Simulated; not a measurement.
# ZrPbO3 in I4/mcm, a phase reached by a soft mode: a soft mode frozen in, part 3 of 3

Aim: this structure of ZrPbO3 in I4/mcm, a phase reached by a soft mode is to be tested for unstable modes, and one is followed downhill.

DFT LDA, scalar-relativistic, plane waves, PAW; PAW set soft_1.

So far. Step 5 (Energy along the mode, all amplitudes (two of the runs …): The lowest of the steps tried is at 0.22 Å, 3.52 meV/atom below the parent; the bottom of the well need not coincide with a step. Step 7 (The new phase in its own primitive cell): The largest force component left is 0.40 meV/Å and the pressure is 0.000 GPa, within the tolerances set. The cell now holds 13.60 Å³/atom.

The structure was built from a prototype and need not be the compound's stable phase.

## Step 8: Modes of the new phase

A relaxed structure may still be a saddle point, so its zone-centre modes are computed. The response to a homogeneous field gives the Born charges and the dielectric tensor.

input.yaml reads:

```yaml
crystal:
  lattice:
    - [-2.8856125999, 4.0428159524, 2.9145769607]
    - [2.8856125999, -4.0428159524, 2.9145769607]
    - [2.8856125999, 4.0428159524, -2.9145769607]
  atoms:
    - { symbol: Pb, position: [0.2320841919, 0.9820841919, 0.25] }
    - { symbol: Pb, position: [0.7679158081, 0.0179158081, 0.75] }
    - { symbol: Zr, position: [0.5, 0.5, 0.0] }
    - { symbol: Zr, position: [0.0, 0.5, 0.5] }
    - { symbol: O, position: [0.2023440045, 0.5, 0.2023440045] }
    - { symbol: O, position: [0.7976559955, 0.5, 0.7976559955] }
    - { symbol: O, position: [0.2023440045, 0.0, 0.7023440045] }
    - { symbol: O, position: [0.7976559955, 0.0, 0.2976559955] }
    - { symbol: O, position: [0.670093688, 0.420093688, 0.25] }
    - { symbol: O, position: [0.329906312, 0.579906312, 0.75] }
kpoints:
  mp_grid: { grid: [8, 8, 8] }
hamiltonian:
  xc: lda
  pseudopotentials: { kind: paw, paw: { folder: soft_1 }, xc_functional: pbe }
scf:
  occupations: { method: fixed }
output:
  eigenvalues: true
phonons:
  method: dfpt
  dielectric: true
  rigid_motions: translations
```

Started as:

```sh
$ dft run input.yaml --threads 4 --pin off --max-ram 16384MiB --backend cpu --events-out ev --progress --plain --runs-dir out
```

Numbers of over 12 decimals in the logs are rounded to 6 here.

The program printed:

```text
[...]
Crystal: 10 atoms, lattice volume = 136.006 Å³
Basis set: ecut = 420 eV, 2681 PW (Γ), exchange–correlation on 80×80×80 points (8 copies of the dense FFT grid, shifted against one another)
Bands: 54, of which v1, the nominal top of the filled ones, is band 44 counted from 1 (43 counted from 0)
Symmetry: 8 space group operations
k-points: 260 of 512 (irreducible under 1 space group operation, time reversal used)
[...]
SCF iter   1: F=—  HF=-34707.213673 eV  |F-HF|=—  |Δ(HF+E_count)|=         —  Δρ=5.34e-2  dr2=6.19e0  ethr=3.10e-3  ⟨swp⟩=5.0  Hψ=44982  notcnv=0  defer=1856
[...]
SCF iter  11: F=-34705.058319 eV  HF=-34705.058319 eV  |F-HF|=2.18e-11  |Δ(HF+E_count)|=  2.18e-10  Δρ=2.05e-7  dr2=5.53e-11  ethr=1.00e-12  ⟨swp⟩=15.1  Hψ=99614  notcnv=0
SCF 1 converged in 11 iterations: F = -34705.058319 eV  dr2 = 5.53e-11
[...]
NSCF: frozen V_eff on 4 k-points
[...]
Bands: 45, of which v1, the nominal top of the filled ones, is band 44 counted from 1 (43 counted from 0)
k-points: 94 of 512
[...]
Eigensolver: Dense (94 Hₖ)
SCF iter   1: F=—  HF=-34704.924278 eV  |F-HF|=—  |Δ(HF+E_count)|=         —  Δρ=5.19e-4  dr2=9.36e-5  ethr=1.00e-1
[...]
SCF iter   5: F=-34704.924319 eV  HF=-34704.924319 eV  |F-HF|=9.43e-9  |Δ(HF+E_count)|=   2.91e-8  Δρ=3.40e-6  dr2=1.23e-8  ethr=1.20e-10
SCF 1 converged in 5 iterations: F = -34704.924319 eV  dr2 = 1.23e-8
[...]
SCF converged after 11 iterations
Free energy (F): -34705.058319 eV
[...]
Internal energy: -34705.058319 eV  (E = F + TS)
E sigma→0 (E₀):  -34705.058319 eV
Fermi energy:    10.558070 eV
[...]
--- Band table (eV; the first three rows and the last of 260) ---
  k-point 0: bands = [... 40 lower, 9.5792, 9.6000, 9.7333, 9.8271, 13.5492, 13.8164, 13.8446, 16.2093, ... 6 higher]
  k-point 1: bands = [... 40 lower, 9.5468, 9.5759, 9.7300, 9.9169, 13.7188, 13.9680, 13.9701, 15.9214, ... 6 higher]
  k-point 2: bands = [... 40 lower, 9.3648, 9.5252, 9.7767, 9.9791, 14.1056, 14.2575, 14.2804, 15.0345, ... 6 higher]
  k-point 259: bands = [... 40 lower, 9.3631, 9.3809, 9.5471, 10.4172, 12.5715, 13.6068, 15.1255, 15.2519, ... 6 higher]
[...]
ASR residual: 6.467e-5 → 0.000e0 eV/Å²; symmetrization residual: 6.284e-6 eV/Å²
[...]
ε∞ (high-frequency dielectric tensor):
        6.483546     0.000000     0.000000
        0.000000     6.619933     0.000000
        0.000000     0.000000     6.644527
[...]
Born effective charges Z* (e; rows j = field, columns β = displacement):
    site 0:
         3.71666   -0.00000    0.00000
         0.00000    3.20912    0.00000
        -0.00000    0.00000    3.90431
    site 1:
         3.71666   -0.00000    0.00000
         0.00000    3.20912    0.00000
        -0.00000    0.00000    3.90431
    site 2:
         5.65981   -0.00000    0.00000
         0.00000    6.34292    0.42971
        -0.00000    0.26961    5.95339
    site 3:
         5.65981   -0.00000    0.00000
         0.00000    6.34292   -0.42971
        -0.00000   -0.26961    5.95339
    site 4:
        -3.60456    0.00000    0.89890
         0.00000   -2.43043    0.00000
         1.01474    0.00000   -3.55644
    site 5:
        -3.60456   -0.00000    0.89890
         0.00000   -2.43043    0.00000
         1.01474    0.00000   -3.55644
    site 6:
        -3.60456    0.00000   -0.89890
         0.00000   -2.43043   -0.00000
        -1.01474    0.00000   -3.55644
    site 7:
        -3.60456   -0.00000   -0.89890
        -0.00000   -2.43043   -0.00000
        -1.01474    0.00000   -3.55644
    site 8:
        -2.16736   -0.00000    0.00000
         0.00000   -4.69118    0.00000
        -0.00000    0.00000   -2.74483
    site 9:
        -2.16736   -0.00000    0.00000
         0.00000   -4.69118    0.00000
        -0.00000    0.00000   -2.74483
  Z* charge neutrality: 1.855e-2 e pre-enforcement
[...]
optical modes at Γ without the LO–TO term, one row a degenerate level:
      ω (cm⁻¹)  modes    IR ((D/Å)²/amu)
        -57.12      1            35.5520
         47.85      1             0.0000
         73.19      1             0.0000
         77.19      1            29.6258
         78.74      1             0.0000
         94.04      1            18.3785
        109.85      1             0.0000
[...]
optical modes at Γ + LO–TO along q̂ = [1.0000, 0.0000, 0.0000]:
      ω (cm⁻¹)  modes    IR ((D/Å)²/amu)
[...]
optical modes at Γ + LO–TO along q̂ = [0.0000, 1.0000, 0.0000]:
      ω (cm⁻¹)  modes    IR ((D/Å)²/amu)
[...]
optical modes at Γ + LO–TO along q̂ = [0.0000, 0.0000, 1.0000]:
      ω (cm⁻¹)  modes    IR ((D/Å)²/amu)
[...]
295.29      1             6.7125
        297.06      1             1.2812
        303.14      1             0.0000
        307.61      1             0.0000
        343.46      1             0.0000
        388.70      1            18.3363
        477.96      1            39.1282
        484.88      1            40.1682
        554.81      1             0.0000
        556.13      1             0.0000
        658.78      1           101.6513
        784.28      1             0.0000
```

Elapsed: 21 min, on 4 threads of Arm Neoverse V1, shared host; peak memory 7.4 GiB; 83 min of CPU time.

Numbers from this step:

```
sum-rule residual before enforcement                    : 6.47e-5 eV/Å²
miss of the charge sum rule                             : 0.01855 e
estimated error of the dielectric tensor                : 0.02307
estimated error of the Born charges                     : 0.02598 e
point group                                             : mmm
highest optical mode at the zone centre (no LO-TO term) : 784.3 cm⁻¹
lowest optical zone-centre mode                         : -57.12 cm⁻¹
mean high-frequency dielectric constant                 : 6.583
largest Born charge (third of the trace)                : 5.985 e
top of the zone-centre spectrum with the field          : 784.3 cm⁻¹
```

Without the LO-TO term. Patterns of degenerate modes are one choice out of their space. Modes at Γ, with each element's share of the kinetic energy (negative means imaginary):

```tsv
mode	frequency (cm⁻¹)	symmetry	Pb %	Zr %	O %
1	-57.1	B3u	30	9	61
2	0.0	acoustic	60	26	14
3	0.0	acoustic	60	26	14
4	0.0	acoustic	60	26	14
5	47.9	B2g	92	0	8
6	73.2	B3g	99	0	1
7	77.2	B1u	36	18	47
8	78.7	Ag	99	0	1
9	94.0	B2u	37	24	39
10	109.8	B1g	0	0	100
11	142.6	B2g	6	0	94
12	156.3	B3u	0	1	99
13	173.2	B3u	10	60	30
14	174.9	B2u	2	51	48
15	182.6	B1u	4	59	37
16	217.9	Au	0	3	97
17	262.4	Ag	0	0	100
18	272.7	B1u	0	31	69
19	279.6	Au	0	97	3
20	295.3	B2u	1	96	3
21	303.1	B3g	1	0	99
22	307.6	B2g	2	0	98
23	308.6	B1u	0	63	37
24	343.5	Ag	1	0	99
25	478.0	B2u	0	3	97
26	484.9	B3u	0	4	96
27	513.6	B1u	0	3	97
28	554.8	B3g	0	0	100
29	556.1	B1g	0	0	100
30	784.3	B3g	0	0	100
```

Optical modes at the zone centre, without and with the macroscopic field of the longitudinal modes; each column is sorted by frequency, so a row need not hold one and the same mode. Modes with and without the field, by row:

```tsv
rank among optical modes	no field (cm⁻¹)	q along (1, 0, 0) (cm⁻¹)	q along (0, 1, 0) (cm⁻¹)	q along (0, 0, 1) (cm⁻¹)
1	-57.1	47.9	-57.1	-57.1
2	47.9	73.2	47.9	47.9
3	73.2	77.2	73.2	73.2
4	77.2	78.7	77.2	78.7
5	78.7	94	78.7	94
6	94	102.2	109.8	109.8
7	109.8	109.8	116.1	121.8
8	142.6	142.6	142.6	142.6
9	156.3	159.5	156.3	156.3
10	173.2	174.9	173.2	173.2
11	174.9	182.6	182.6	174.9
12	182.6	217.9	217.9	217.9
13	217.9	262.4	262.4	262.4
14	262.4	272.7	272.7	269
15	272.7	279.6	279.6	279.6
16	279.6	295.3	279.9	295.3
17	295.3	303.1	303.1	297.1
18	303.1	307.6	307.6	303.1
19	307.6	308.6	308.6	307.6
20	308.6	336.3	343.5	343.5
21	343.5	343.5	365.7	388.7
22	478	478	484.9	478
23	484.9	513.6	513.6	484.9
24	513.6	554.8	554.8	554.8
25	554.8	556.1	556.1	556.1
26	556.1	639.7	643.8	658.8
27	784.3	784.3	784.3	784.3
```

Born charge (rows field, columns displacement) (e), principal values of the symmetric part by kind of site:

```tsv
atom	atoms with these values	low	middle	high	mean
Pb1	2	3.21	3.72	3.90	3.61
Zr3	2	5.66	5.75	6.55	5.99
O5	4	-4.54	-2.62	-2.43	-3.20
O9	2	-4.69	-2.74	-2.17	-3.20
```

In full for Pb1:

```
3.72 0.00 0.00
0.00 3.21 0.00
0.00 0.00 3.90
```

High-frequency dielectric tensor:

```
6.48 0.00 0.00
0.00 6.62 0.00
0.00 0.00 6.64
```

Transverse modes; imaginary modes are left out. Lines of the infrared spectrum (strongest = 100):

```tsv
position (cm⁻¹)	relative intensity
48	0.0
73	0.0
77	53
79	0.0
94	33
110	0.0
143	0.0
156	11
173	55
175	100
183	88
218	0.0
262	0.0
273	3.1
280	0.0
295	12
303	0.0
308	0.0
309	9.4
344	0.0
478	70
485	72
514	64
555	0.0
556	0.0
784	0.0
```

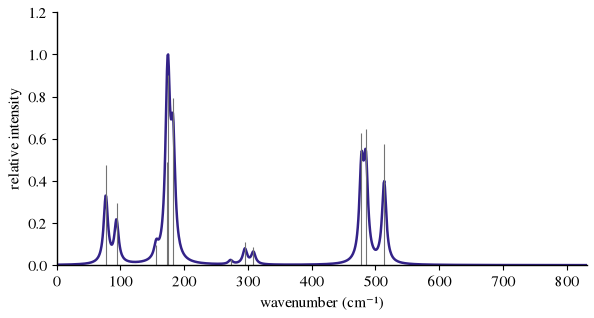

The infrared spectrum, broadened with Lorentzians of width 8 cm⁻¹; bars mark the lines.

Before it was imposed, the acoustic sum rule was missed by 6.5e-5 eV/Å² and the charge sum rule by 0.019 e. Small misses are needed for a sound result but don't prove that mesh and cutoff are converged. The lowest optical mode is imaginary, 57.1i cm⁻¹, so the energy falls along it.

## Step 9: The phases reached

The phases reached along the modes that were followed are set side by side.

Energies are those of the first relaxation, on the mesh of the frozen mode; space group, volume and gap are those of the last relaxation. Phases, by row:

```tsv
mode frozen in	space group	energy from parent (meV/atom)	volume (Å³/atom)	gap on mesh (eV)	lowest zone-centre optical mode (cm⁻¹)	largest shift (Å)
parent	I4/mcm	0	13.59	2.013	–	–
q = (0, 0, 0), 101i cm⁻¹	C2/c	-6.56	13.6	2.396	-79.2	0.327
q = (0, 0, 0), 101i cm⁻¹	Imma	-9.81	13.6	2.013	-57.1	0.385
```

## Step 10: What came out

| Quantity | Value |
| --- | --- |
| unstable mode of the parent | q = (0, 0, 0), 101i cm⁻¹ |
| depth at the lowest point sampled | 3.52 meV/atom |
| largest atomic shift at that point | 0.22 Å |
| space group reached (within 0.01 Å) | Imma |
| energy gained over the parent (first relaxation, on the mesh of the frozen mode) | 9.81 meV/atom |
| volume per atom, phase reached | 13.6 Å³ |
| gap on the k-mesh, phase reached | 2.01 eV |
| lowest optical zone-centre mode, phase reached | -57.1 cm⁻¹ |
| highest optical mode at the zone centre (no LO-TO term), phase reached | 784 cm⁻¹ |

What this shows: Along this mode the structure falls into Imma, 9.81 meV/atom below the parent. At the parent's cell the well is 3.524 meV/atom deep on the steps tried, with its lowest point at a shift of 0.22 Å. Relaxing atoms and cell changes the gain by +6.29 meV/atom against the lowest step (energies at zero smearing). Most of the total comes from this relaxation. The new phase still has an imaginary mode at the zone centre of its cell, so it is a saddle point on the way to a lower structure. Of the 2 patterns followed to their end from this parent, this one reaches the lowest energy. Each path keeps the symmetry of its pattern, so a lower phase may lie along a pattern not tried. Spin-orbit coupling is left out, which can matter for the heavy elements here. The PAW files were made for PBE and serve the other functionals too. The starting cell was built on a prototype and not taken from a measurement, so the phase need not exist.

[Logs are printed without paths, hosts, clocks, repeated set-up lines and the standing remarks that a program may print on its own settings, such as how far it seeks lower states.]

[Hosts, paths, dates, database ids (printed as entryN), source tags and the programs' standing remarks are cut or masked in the printed files.]
